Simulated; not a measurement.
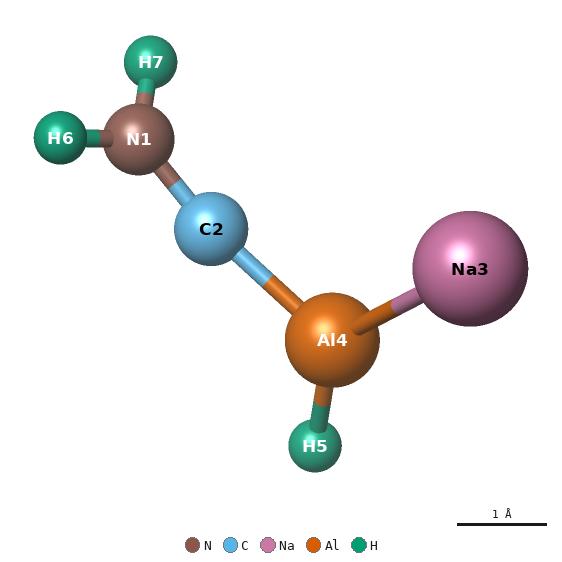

The view is orthographic, and the bar gives the scale. Computed geometry: PBE-D4/def2-SVP optimisation. No frequency run is at hand to confirm it as a minimum.

Give an XYZ file in the frame of the picture: x to the right, y up, z towards the viewer, origin at the mean of the atomic positions.

```xyz
7
CH3AlNNa
N   -1.14   1.04  -0.19
C   -0.32   0.03  -0.21
Na   2.59  -0.41   2.12
Al   1.04  -1.22  -0.13
H    0.85  -2.41  -1.20
H   -2.02   1.06   0.36
H   -1.00   1.91  -0.75
```

Run time: the calculation behind this (7 atoms in its input) took 29 s of wall time on 2 threads of Arm Neoverse V2. The host was shared with other jobs. The program was a development build.
